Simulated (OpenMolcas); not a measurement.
Property calculation, with input and output: AlH3Cl (charge −1) (part 1 of 2)

System: AlH3Cl, charge −1, SMILES [AlH3-][Cl].
Method: HF/cc-pV(D+d)Z, RHF (OpenMolcas 26.06).

The geometry comes from this level: GFN2-xTB.

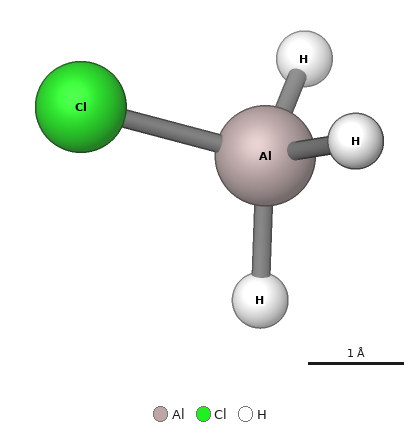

*The structure as given in the input (ball-and-stick view, seen at a tilt). Sticks mark near contacts.*

Bond lengths as drawn: Al–Cl 2.10 Å and Al–H 1.61 Å.

## Input file
```
* AlClH3 Hartree-Fock

&GATEWAY
 BasLib = $CurrDir
 Coord
 5
 angstrom
 Al       0.109160      -0.000440      -0.082500
 Cl      -1.562720      -0.002110       1.184250
 H        0.226090       1.478490      -0.704190
 H       -0.160190      -1.106410      -1.218300
 H        1.387660      -0.369540       0.820730
 Basis = cc-pVDpdZ
 Group = NoSym

&SEWARD

&SCF
 Charge = -1
 Iterations = 74
 Core
 PrOrbitals = 1 1

&LOCALISATION
 PAO
```

Hardware: 1 thread of Arm Neoverse V2, 128 GiB of memory available, shared host.

Command:
```bash
export MOLCAS_MEM=800
pymolcas mol.input > mol.log
```

## What the program printed
```
--- Start Module: gateway ---

                                              &GATEWAY

                       available to each process: 800 MB of memory, 1 thread

 Basis Set     1 Label: AL.CC-PVDPDZ
 Basis set is read from library:.
 basistype.tbl is not found

 Basis Set     2 Label: CL.CC-PVDPDZ
 Basis set is read from library:.
 basistype.tbl is not found

 Basis Set     3 Label: H.CC-PVDPDZ
 Basis set is read from library:.
 basistype.tbl is not found

++    Symmetry information:
      ---------------------

                    Character Table for C1

                             E
                    a        1  x, y, xy, Rz, z, xz, Ry, yz, Rx, I
--

++    Basis set information:
      ----------------------

      Basis set label: AL.CC-PVDPDZ.........

      Electronic valence basis set:
      ------------------
      Associated Effective Charge  13.000000 au
      Associated Actual Charge     13.000000 au
      Nuclear Model: Point charge

      Shell  nPrim  nBasis  Cartesian Spherical Contaminant
         s      12       4        X
         p       8       3        X
         d       2       2                 X

      Basis set label: CL.CC-PVDPDZ.........

      Electronic valence basis set:
      ------------------
      Associated Effective Charge  17.000000 au
      Associated Actual Charge     17.000000 au
      Nuclear Model: Point charge

      Shell  nPrim  nBasis  Cartesian Spherical Contaminant
         s      12       4        X
         p       8       3        X
         d       2       2                 X

      Basis set label: H.CC-PVDPDZ.........

      Electronic valence basis set:
      ------------------
      Associated Effective Charge   1.000000 au
      Associated Actual Charge      1.000000 au
      Nuclear Model: Point charge

      Shell  nPrim  nBasis  Cartesian Spherical Contaminant
         s       4       2        X
         p       1       1        X
--

++    Molecular structure info:
      -------------------------

                    ************************************************
                    **** Cartesian Coordinates / bohr, angstrom ****
                    ************************************************

     Center  Label                x              y              z                     x              y              z
        1      AL1              0.206283      -0.000831      -0.155902              0.109160      -0.000440      -0.082500
        2      CL2             -2.953113      -0.003987       2.237908             -1.562720      -0.002110       1.184250
        3      H3               0.427248       2.793941      -1.330726              0.226090       1.478490      -0.704190
        4      H4              -0.302715      -2.090812      -2.302253             -0.160190      -1.106410      -1.218300
        5      H5               2.622297      -0.698329       1.550955              1.387660      -0.369540       0.820730

                    ***************************************
                    *    InterNuclear Distances / bohr    *
                    ***************************************

               1 AL1           2 CL2           3 H3            4 H4            5 H5
    1 AL1      0.000000
    2 CL2      3.963851        0.000000
    3 H3       3.039702        5.656005        0.000000
    4 H4       3.038736        5.656192        5.033639        0.000000
    5 H5       3.039242        5.660319        5.031727        5.034076        0.000000

                    *******************************************
                    *    InterNuclear Distances / angstrom    *
                    *******************************************

               1 AL1           2 CL2           3 H3            4 H4            5 H5
    1 AL1      0.000000
    2 CL2      2.097580        0.000000
    3 H3       1.608541        2.993029        0.000000
    4 H4       1.608030        2.993128        2.663687        0.000000
    5 H5       1.608298        2.995312        2.662675        2.663918        0.000000
--

            Nuclear Potential Energy             78.19668976 au

--- Stop Module: gateway /rc=_RC_ALL_IS_WELL_ ---

--- Start Module: seward ---

                                              &SEWARD

                       available to each process: 800 MB of memory, 1 thread

               SEWARD will generate:
                  Multipole Moment integrals up to order  2
                  Kinetic Energy integrals
                  Nuclear Attraction integrals (point charge)
                  One-Electron Hamiltonian integrals
                  Velocity integrals
                  Orbital angular momentum around ( -1.4611  -0.0024   1.1074 )
                  Velocity quadrupole around ( -1.4611  -0.0024   1.1074 )
                  Two-Electron Repulsion integrals

                   Integrals are discarded if absolute value <: 1.00E-14
                   Integral cutoff threshold is set to       <: 1.00E-16

            Nuclear Potential Energy             78.19668976 au

      Basis set specifications :
      Symmetry species         a
      Basis functions           61

--- Stop Module: seward /rc=_RC_ALL_IS_WELL_ ---

--- Start Module: scf ---

                                                &SCF

                       available to each process: 800 MB of memory, 1 thread

++    Input section:
      --------------

      Header of the integral files:

      Cartesian coordinates in angstrom:
      -----------------------------------------------------
      No.  Label        X            Y            Z
      -----------------------------------------------------
       1   AL1        0.10916000  -0.00044000  -0.08250000
       2   CL2       -1.56272000  -0.00211000   1.18425000
       3   H3         0.22609000   1.47849000  -0.70419000
       4   H4        -0.16019000  -1.10641000  -1.21830000
       5   H5         1.38766000  -0.36954000   0.82073000
      -----------------------------------------------------
      Nuclear repulsion energy =   78.19668976
--

++    Orbital specifications:
      -----------------------

      Symmetry species               1
                                     a
      Frozen orbitals                0
      Aufbau                        17
      Start temperature = 0.500
      End temperature   = 0.010
      Temperature Factor= 0.460
      Deleted orbitals               0
      Total number of orbitals      61
      Number of basis functions     61
--

      Molecular charge                          -1.000

++    Optimization specifications:
      ----------------------------

      SCF Algorithm: Conventional
      Minimized density differences are used
      Number of density matrices in core                 5
      Maximum number of NDDO SCF iterations             74
      Maximum number of HF SCF iterations               74
      Threshold for SCF energy change             1.00E-09
      Threshold for density matrix                1.00E-04
      Threshold for Fock matrix                   1.50E-04
      Threshold for linear dependence             1.00E-09
      Threshold at which DIIS is turned on        1.50E-01
      Maximum depth in the DIIS procedure                5
      Maximum depth in the BFGS Hessian update          30
      Threshold at which QNR/C2DIIS is turned on  7.50E-02
      Threshold for Norm(delta) (QNR/C2DIIS)      1.00E-03
      All orbitals punched on: SCFORB
--

      Starting vectors from core diagonalization

++ Convergence information
                                   SCF        iterations: Energy and convergence statistics

Iter     Tot. SCF        One-elec.       Two-elec.     Energy      Max Dij or  Max Fij      DNorm      TNorm      AccCon     Time
         Energy          Energy          Energy        Change      Delta Norm                                                in Sec.
   1  -610.240933636 -1232.822779407   544.385156007   0.00E+00    1.58E-01*   3.16E+00*    3.23E+01   1.68E+02   None         0.
   2  -523.279026644  -845.039777510   243.564061102   8.70E+01*   4.10E-01*   2.75E+00*    8.16E+01   1.06E+02   EDIIS        0.
   3  -699.214865549 -1107.946138626   330.534583313  -1.76E+02*   6.20E-01*   5.20E-01*    1.59E+01   1.33E+02   EDIIS        0.
   4  -699.842282257 -1157.623610738   379.584638716  -6.27E-01*   2.03E-01*   2.93E-01*    8.95E+00   1.43E+02   EDIIS        0.
   5  -703.238239932 -1137.267528162   355.832598466  -3.40E+00*   8.22E-02*   9.40E-02*    5.02E+00   1.38E+02   EDIIS        0.
   6  -703.257984944 -1138.053894877   356.599220169  -1.97E-02*   1.38E-02*   2.68E-02*    8.46E-01   1.38E+02   EDIIS        0.
   7  -703.259371731 -1137.659752354   356.203690859  -1.39E-03*   5.61E-03*   7.80E-03*    1.86E-01   1.38E+02   EDIIS        0.

       Fermi aufbau procedure completed!
      nOcc=   17

   8  -703.259510755 -1137.776117899   356.319917379  -1.39E-04*   1.74E-03*   1.81E-03*    3.32E-02   1.38E+02   c2DIIS       0.
   9  -703.259526357 -1137.745528586   356.289312465  -1.56E-05*   6.86E-04    2.52E-04*    3.49E-03   1.38E+02   QNRc2DIIS    0.
  10  -703.259527426 -1137.745635645   356.289418456  -1.07E-06*   3.81E-04    9.79E-05     5.63E-04   1.38E+02   QNRc2DIIS    0.
  11  -703.259527585 -1137.745091743   356.288874394  -1.59E-07*   3.59E-05    1.65E-05     2.85E-04   1.38E+02   QNRc2DIIS    0.
  12  -703.259527588 -1137.745279790   356.289062437  -3.24E-09*   1.78E-05    4.80E-06     5.06E-05   1.38E+02   QNRc2DIIS    0.
  13  -703.259527588 -1137.745273935   356.289056583  -4.28E-10    1.42E-06    3.14E-07     8.11E-06   1.38E+02   QNRc2DIIS    0.

       Convergence after  13 Iterations
--

 *****************************************************************************************************************************
 *                                             SCF/KS-DFT Program, Final results                                             *
 *                                                       Final Results                                                       *
 *****************************************************************************************************************************

::    Total SCF energy                               -703.2595275884
      One-electron energy                           -1137.7452739355
      Two-electron energy                             356.2890565828
      Nuclear repulsion energy                         78.1966897643
      Kinetic energy (interpolated)                   703.5465912517
      Virial theorem                                    0.9995919763
      Total spin, S(S+1)                                0.0000000000
      Total spin, S                                     0.0000000000
      Max non-diagonal density matrix element           0.0000013792
      Max non-diagonal Fock matrix element              0.0000001283

      All orbitals with orbital energies smaller than  E(LUMO)+0.5 are printed

++    Molecular orbitals:
      -------------------

      Title: SCF orbitals

      Molecular orbitals for symmetry species 1: a

          Orbital            1         2         3         4         5         6         7         8         9        10
          Energy         -104.5957  -58.2451  -10.3256   -7.7925   -7.7907   -7.7907   -4.6602   -2.9764   -2.9738   -2.9738
          Occ. No.          2.0000    2.0000    2.0000    2.0000    2.0000    2.0000    2.0000    2.0000    2.0000    2.0000

          Orbital           11        12        13        14        15        16        17        18        19        20
          Energy           -0.8660   -0.3829   -0.2728   -0.2728   -0.2711   -0.1967   -0.1966    0.3040    0.3423    0.3424
          Occ. No.          2.0000    2.0000    2.0000    2.0000    2.0000    2.0000    2.0000    0.0000    0.0000    0.0000

          Orbital           21        22        23        24        25        26        27        28        29        30
          Energy            0.4453    0.4794    0.5524    0.5525    0.6001    0.6214    0.6215    0.7003    0.7086    0.7087
          Occ. No.          0.0000    0.0000    0.0000    0.0000    0.0000    0.0000    0.0000    0.0000    0.0000    0.0000

--

++    Molecular charges:
      ------------------

      Mulliken charges per centre and basis function type
      ---------------------------------------------------
```

Time and hardware: the OpenMolcas run behind this (5 atoms in its input) took 2.5 s of wall time on one thread of Arm Neoverse V2. The machine was shared with other jobs, which can slow a run.
